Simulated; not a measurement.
# Cs on Hf(0001): change of the work function, part 3 of 4

Wanted: Δφ(θ) for Cs/Hf(0001), starting from the fcc site.

Plane-wave DFT, PBE, built-in PAW.

So far, work function, upper face (eV): step 2 (the clean slab) 4.33; step 3 (37 atoms, coverage 0.111 ML, cell 3x3) 2.19.

## Step 4: The covered slab, k-mesh 6×6×1, coverage 0.25 ML

System of this step: Cs/Hf(0001). The cell holds 17 atoms: 16 Hf and 1 Cs. Cell: a = 6.400 Å, b = 6.400 Å, c = 29.450 Å, α = 90.0°, β = 90.0°, γ = 60.0°. Vacuum lies along c.

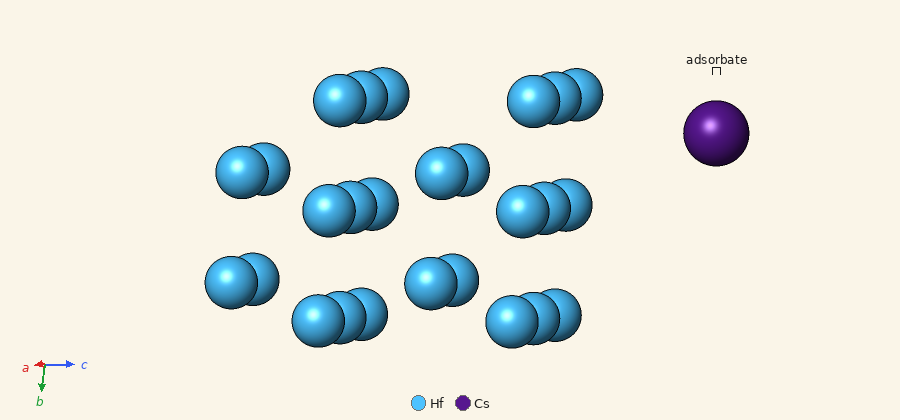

The cell of this step (hafnium blue, caesium purple). Some periodic images of atoms are drawn too.

Another coverage, to see how the dipoles act on each other as their distance changes.

File input.yaml:

```yaml
crystal:
  lattice:
    - [6.4, 0.0, 0.0]
    - [3.2, 5.5425625842, 0.0]
    - [0.0, 0.0, 29.450464177]
  atoms:
    - { symbol: Hf, position: [0.3333333333, 0.3333333333, 0.3055978998] }
    - { symbol: Hf, position: [0.0, 0.0, 0.3915456113] }
    - { symbol: Hf, position: [0.3333333333, 0.3333333333, 0.4811743536] }
    - { symbol: Hf, position: [0.0, 0.0, 0.5619679284] }
    - { symbol: Hf, position: [0.3333333333, 0.8333333333, 0.3055978998] }
    - { symbol: Hf, position: [0.0, 0.5, 0.3915456113] }
    - { symbol: Hf, position: [0.3333333333, 0.8333333333, 0.4811743536] }
    - { symbol: Hf, position: [0.0, 0.5, 0.5619679284] }
    - { symbol: Hf, position: [0.8333333333, 0.3333333333, 0.3055978998] }
    - { symbol: Hf, position: [0.5, 0.0, 0.3915456113] }
    - { symbol: Hf, position: [0.8333333333, 0.3333333333, 0.4811743536] }
    - { symbol: Hf, position: [0.5, 0.0, 0.5619679284] }
    - { symbol: Hf, position: [0.8333333333, 0.8333333333, 0.3055978998] }
    - { symbol: Hf, position: [0.5, 0.5, 0.3915456113] }
    - { symbol: Hf, position: [0.8333333333, 0.8333333333, 0.4811743536] }
    - { symbol: Hf, position: [0.5, 0.5, 0.5619679284] }
    - { symbol: Cs, position: [0.1666666667, 0.1666666667, 0.6944021002] }
kpoints:
  mp_grid: { grid: [6, 6, 1] }
hamiltonian:
  xc: pbe
scf:
  occupations: { method: fermi_dirac, width: 0.1 }
  convergence: { dr2_threshold: 1.0e-08 }
efield:
  axis: 3
  dipole_correction: true
  ramp_position: 0.97
  ramp_width: 0.06
relax:
  f_tol: 0.02
  max_steps: 60
  constraints: [{ sites: [0, 1, 4, 5, 8, 9, 12, 13] }]
output:
  dos: { projected: true, e_range: [-8, 4] }
  write_potential: true
  write_density: true
  volumetric_format: npy
  elf: true
```

On the command line:

```sh
dft run input.yaml --threads 4 --pin off --max-ram 16384MiB --backend cpu --events-out ev --progress --plain --runs-dir out
```

Numbers of over 12 decimals in the logs are rounded to 6 here.

The program printed:

```text
[...]
Crystal: 17 atoms, lattice volume = 1044.679 Å³
Basis set: ecut = 420 eV, 20511 PW (Γ), exchange–correlation on 90×90×400 points (8 copies of the dense FFT grid, shifted against one another)
Bands: 255, of which v1, the nominal top of the filled ones, is band 213 counted from 1 (212 counted from 0)
Symmetry: 6 space group operations
[...]
k-points: 7 of 36 (time reversal used)
[...]
SCF iter   1: F=—  HF=-257206.262431 eV  |F-HF|=—  |Δ(HF+E_count)|=         —  Δρ=5.47e-3  dr2=8.50e0  ethr=1.77e-3  p=0.482 e·Å  D=8.35e-2 V/Å  ΔV_dip=-2.46 eV  dr2_dipole=1.05e0  V_vac-E_F(+/−)=1.93/4.38 eV  ⟨swp⟩=7.3  Hψ=6177  notcnv=0  defer=3
[...]
SCF iter  11: F=-257206.028806 eV  HF=-257206.028806 eV  |F-HF|=5.73e-9  |Δ(HF+E_count)|=   4.13e-9  Δρ=5.35e-7  dr2=4.44e-9  ethr=2.35e-12  p=0.550 e·Å  D=9.53e-2 V/Å  ΔV_dip=-2.81 eV  dr2_dipole=3.46e-10  V_vac-E_F(+/−)=1.57/4.38 eV  ⟨swp⟩=16.6  Hψ=16862  notcnv=0
SCF 1 converged in 11 iterations: F = -257206.028806 eV  dr2 = 4.44e-9
[...]
relax step   1: F+E_penalty+E_count = -257206.02880558 eV  Δ(F+E_penalty+E_count) = +0.000e0 eV  max|allowed force component| = 3.514e-1 eV/Å  Δτ_max = 0.0000 Å  (11 SCF iters, accepted)
[...]
SCF iter  10: F=-257206.046300 eV  HF=-257206.046300 eV  |F-HF|=2.21e-9  |Δ(HF+E_count)|=   1.28e-8  Δρ=4.71e-7  dr2=4.31e-9  ethr=2.35e-12  p=0.558 e·Å  D=9.67e-2 V/Å  ΔV_dip=-2.85 eV  dr2_dipole=1.14e-9  V_vac-E_F(+/−)=1.53/4.37 eV  ⟨swp⟩=15.0  Hψ=15468  notcnv=0
SCF 2 converged in 10 iterations: F = -257206.046300 eV  dr2 = 4.31e-9
relax step   2: F+E_penalty+E_count = -257206.04630021 eV  Δ(F+E_penalty+E_count) = -1.749e-2 eV  max|allowed force component| = 3.185e-1 eV/Å  Δτ_max = 0.1011 Å  (10 SCF iters, accepted)
SCF iter   1: F=—  HF=-257206.096867 eV  |F-HF|=—  |Δ(HF+E_count)|=         —  Δρ=1.14e-3  dr2=2.69e-1  ethr=2.10e-3  p=0.558 e·Å  D=9.67e-2 V/Å  ΔV_dip=-2.85 eV  dr2_dipole=7.74e-2  V_vac-E_F(+/−)=1.54/4.38 eV  ⟨swp⟩=4.0  Hψ=3082  notcnv=0  defer=9
[...]
SCF iter   9: F=-257206.095148 eV  HF=-257206.095148 eV  |F-HF|=4.13e-9  |Δ(HF+E_count)|=   8.18e-9  Δρ=4.03e-7  dr2=6.51e-9  ethr=2.35e-12  p=0.561 e·Å  D=9.71e-2 V/Å  ΔV_dip=-2.86 eV  dr2_dipole=3.88e-10  V_vac-E_F(+/−)=1.51/4.37 eV  ⟨swp⟩=16.0  Hψ=15194  notcnv=0
SCF 3 converged in 9 iterations: F = -257206.095148 eV  dr2 = 6.51e-9
relax step   3: F+E_penalty+E_count = -257206.09514751 eV  Δ(F+E_penalty+E_count) = -4.885e-2 eV  max|allowed force component| = 1.050e-1 eV/Å  Δτ_max = 0.1946 Å  (9 SCF iters, accepted)
[...]
relax step   4: F+E_penalty+E_count = -257206.09992840 eV  Δ(F+E_penalty+E_count) = -4.781e-3 eV  max|allowed force component| = 3.540e-2 eV/Å  Δτ_max = 0.1086 Å  (9 SCF iters, accepted)
SCF iter   1: F=—  HF=-257206.101347 eV  |F-HF|=—  |Δ(HF+E_count)|=         —  Δρ=1.47e-4  dr2=6.63e-3  ethr=4.97e-6  p=0.557 e·Å  D=9.64e-2 V/Å  ΔV_dip=-2.84 eV  dr2_dipole=3.16e-3  V_vac-E_F(+/−)=1.53/4.37 eV  ⟨swp⟩=2.3  Hψ=2637  notcnv=0  defer=10
[...]
SCF iter   7: F=-257206.100356 eV  HF=-257206.100356 eV  |F-HF|=3.87e-9  |Δ(HF+E_count)|=   1.60e-8  Δρ=5.19e-7  dr2=7.33e-9  ethr=2.35e-12  p=0.558 e·Å  D=9.66e-2 V/Å  ΔV_dip=-2.85 eV  dr2_dipole=5.19e-10  V_vac-E_F(+/−)=1.53/4.37 eV  ⟨swp⟩=14.4  Hψ=15472  notcnv=0
SCF 5 converged in 7 iterations: F = -257206.100356 eV  dr2 = 7.33e-9
relax step   5: F+E_penalty+E_count = -257206.10035580 eV  Δ(F+E_penalty+E_count) = -4.274e-4 eV  max|allowed force component| = 4.440e-3 eV/Å  Δτ_max = 0.0220 Å  (7 SCF iters, accepted)
[...]
SCF converged after 7 iterations
Free energy (F): -257206.100356 eV
[...]
Internal energy: -257205.331688 eV  (E = F + TS)
E sigma→0 (E₀):  -257205.716022 eV
Entropy (-TS):   -0.768668 eV (-45.216 meV/atom)
Fermi energy:    5.450135 eV
Dipole field:    D = 0.096647 V/Å  (p = 0.557967 e·Å, saw-weighted, corrected)
Work function:   Φ+ = 1.5286 eV   Φ− = 4.3749 eV
[...]
--- Forces (eV/Å), atoms counted from 1 ---
  atom   1  Hf    -0.00420465    -0.00242755     0.63936919
  atom   2  Hf    -0.00282360    -0.00163021    -0.64634633
  atom   3  Hf     0.00155026     0.00089504    -0.00002186
  atom   4  Hf     0.00384530     0.00222008     0.00060613
  atom   5  Hf     0.00000000     0.00485511     0.63936919
  atom   6  Hf    -0.00000000     0.00326042    -0.64634633
  atom   7  Hf    -0.00000000    -0.00179009    -0.00002186
  atom   8  Hf    -0.00000000    -0.00444017     0.00060613
  atom   9  Hf     0.00420465    -0.00242755     0.63936919
  atom  10  Hf     0.00282360    -0.00163021    -0.64634633
  atom  11  Hf    -0.00155026     0.00089504    -0.00002186
  atom  12  Hf    -0.00384530     0.00222008     0.00060613
  atom  13  Hf     0.00000000     0.00000000     0.63899431
  atom  14  Hf    -0.00000000    -0.00000000    -0.62056449
  atom  15  Hf     0.00000000     0.00000000     0.00198514
  atom  16  Hf     0.00000000    -0.00000000    -0.00237968
  atom  17  Cs     0.00000000    -0.00000000     0.00112289
  max |Σ_I F_I| component: 2.04e-5 eV/Å
--- Band table (eV; the first three rows and the last of 7) ---
  k-point 0: bands = [... 209 lower, 5.5326, 5.7032, 5.9021, 5.9252, 5.9252, 6.0430, 6.1670, 6.5523, ... 38 higher]
  k-point 1: bands = [... 209 lower, 5.5138, 5.5726, 5.7523, 5.7895, 5.7996, 6.0142, 6.0825, 6.2137, ... 38 higher]
  k-point 2: bands = [... 209 lower, 5.2609, 5.3195, 5.4395, 5.4438, 5.4722, 5.6523, 5.8024, 5.8227, ... 38 higher]
  k-point 6: bands = [... 209 lower, 5.0002, 5.0102, 5.0449, 5.0457, 5.0504, 5.4046, 5.4368, 5.5952, ... 38 higher]
--- Relaxed structure (5 steps of the walk, 5 accepted, 0 SCFs on fresh bases) ---
  F+E_penalty+E_count = -257206.10035580 eV   max|allowed force component| = 4.440e-3 eV/Å
  atoms:
    - { symbol: Hf, position: [0.333333, 0.333333, 0.3055978998] }
    - { symbol: Hf, position: [2.66671216701714e-17, 2.66671216701714e-17, 0.3915456113] }
    - { symbol: Hf, position: [0.334015, 0.334015, 0.481176] }
    - { symbol: Hf, position: [0.000296843, 0.000296843, 0.562211] }
    - { symbol: Hf, position: [0.333333, 0.833333, 0.3055978998] }
    - { symbol: Hf, position: [5.551115123125783e-17, 0.5, 0.3915456113] }
    - { symbol: Hf, position: [0.334015, 0.831971, 0.481176] }
    - { symbol: Hf, position: [0.000296843, 0.499406, 0.562211] }
    - { symbol: Hf, position: [0.833333, 0.333333, 0.3055978998] }
    - { symbol: Hf, position: [0.5, 2.66671216701714e-17, 0.3915456113] }
    - { symbol: Hf, position: [0.831971, 0.334015, 0.481176] }
    - { symbol: Hf, position: [0.499406, 0.000296843, 0.562211] }
    - { symbol: Hf, position: [0.833333, 0.833333, 0.3055978998] }
    - { symbol: Hf, position: [0.5, 0.5, 0.3915456113] }
    - { symbol: Hf, position: [0.833333, 0.833333, 0.480793] }
    - { symbol: Hf, position: [0.5, 0.5, 0.563941] }
    - { symbol: Cs, position: [0.166667, 0.166667, 0.684185] }
```

Wall time 7.8 min (4 threads of Arm Neoverse V1, shared host); peak memory 5.8 GiB.

Relaxation path:

| step | energy less that of the first step (eV) | largest force component (eV/Å) |
| --- | --- | --- |
| 1 | 0.0000 | 0.3514 |
| 2 | -0.0175 | 0.3185 |
| 3 | -0.0663 | 0.1050 |
| 4 | -0.0711 | 0.0354 |
| 5 | -0.0716 | 0.0044 |

Forces are held to the 6 operations that the run works with; a distortion that breaks them can't arise in this run.

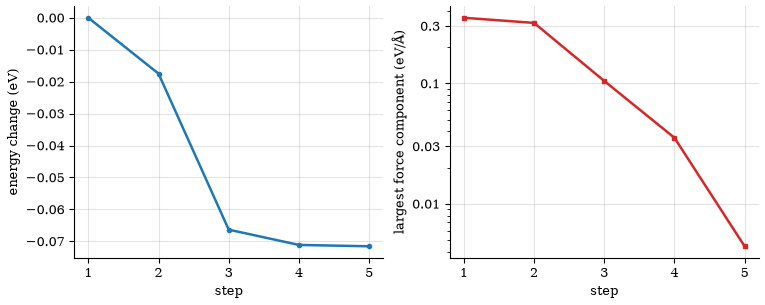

Energy and largest force along the relaxation.

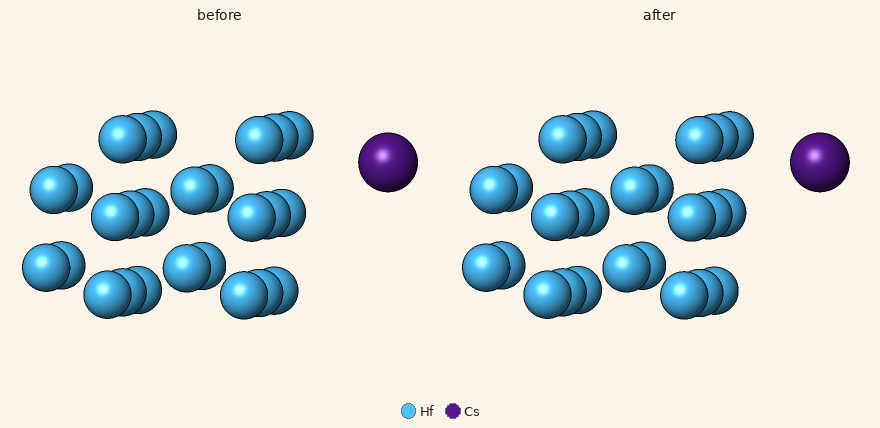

The structure before and after the relaxation, drawn at the same scale.

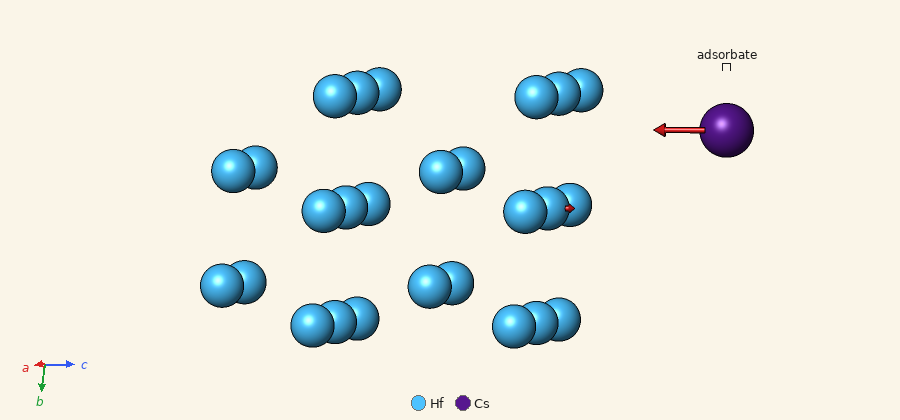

Displacements in the relaxation, exaggerated; the longest in the cell stands for 0.30 Å. Some periodic images of atoms are drawn too.

The atoms that moved most (Å):

| atom | dx | dy | dz | length |
| --- | --- | --- | --- | --- |
| Cs17 | 0.000 | 0.000 | -0.301 | 0.301 |
| Hf16 | 0.000 | 0.000 | 0.058 | 0.058 |
| Hf15 | 0.000 | 0.000 | -0.011 | 0.011 |
| Hf4 | 0.003 | 0.002 | 0.007 | 0.008 |
| Hf12 | -0.003 | 0.002 | 0.007 | 0.008 |
| Hf8 | 0.000 | -0.003 | 0.007 | 0.008 |
| Hf7 | 0.000 | -0.008 | 0.000 | 0.008 |
| Hf3 | 0.007 | 0.004 | 0.000 | 0.008 |

The relaxed structure:

```xyz
17
Lattice="6.4000 0.0000 0.0000 3.2000 5.5426 0.0000 0.0000 0.0000 29.4505" Properties=species:S:1:pos:R:3
Hf    3.2000    1.8475    9.0000
Hf    0.0000    0.0000   11.5312
Hf    3.2065    1.8513   14.1709
Hf    0.0028    0.0016   16.5574
Hf    4.8000    4.6188    9.0000
Hf    1.6000    2.7713   11.5312
Hf    4.8000    4.6112   14.1709
Hf    1.6000    2.7680   16.5574
Hf    6.4000    1.8475    9.0000
Hf    3.2000    0.0000   11.5312
Hf    6.3935    1.8513   14.1709
Hf    3.1972    0.0016   16.5574
Hf    8.0000    4.6188    9.0000
Hf    4.8000    2.7713   11.5312
Hf    8.0000    4.6188   14.1596
Hf    4.8000    2.7713   16.6083
Cs    1.6000    0.9238   20.1496
```

This step gave:

| Item | Value |
| --- | --- |
| energy at zero smearing | -257205.7160 eV |
| work function, upper face | 1.529 eV |
| work function, lower face | 4.375 eV |
| dipole along the normal | 0.5580 e·Å |
| step between the vacuum levels | -2.846 eV |

Running mean over 2.5312 Å of the planar mean; the ramp of the sawtooth is left out. Electron's electrostatic potential energy less the Fermi level against z:

| z (Å) | electron's electrostatic potential energy less the Fermi level (eV) |
| --- | --- |
| 5.0 | 4.35 |
| 7.5 | -0.565 |
| 10.0 | -7.30 |
| 12.5 | -6.75 |
| 15.0 | -7.97 |
| 17.5 | -4.53 |
| 20.0 | -0.410 |
| 22.5 | 1.24 |
| 25.0 | 1.52 |

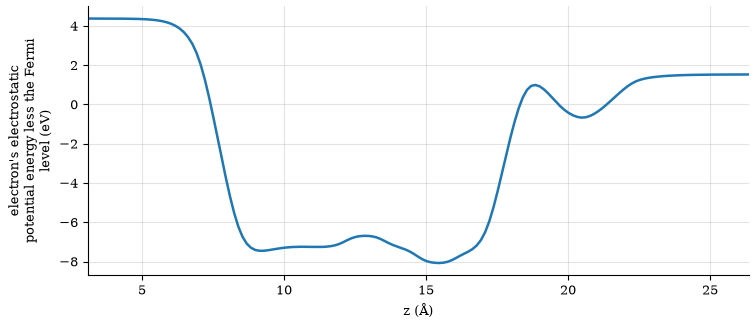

Electron's electrostatic potential energy less the Fermi level, plotted against z.

[end of part 3 of 4]

[Logs are printed without paths, hosts, clocks, repeated set-up lines and the standing remarks that a program may print on its own settings, such as how far it seeks lower states.]

[Hosts, paths, dates, database ids (printed as entryN), source tags and the programs' standing remarks are cut or masked in the printed files.]

[Maps of the electrostatic potential energy from the program leave out the sawtooth potential of an applied field or a dipole correction, so their vacuum need not be flat; planar profiles and work functions include it.]
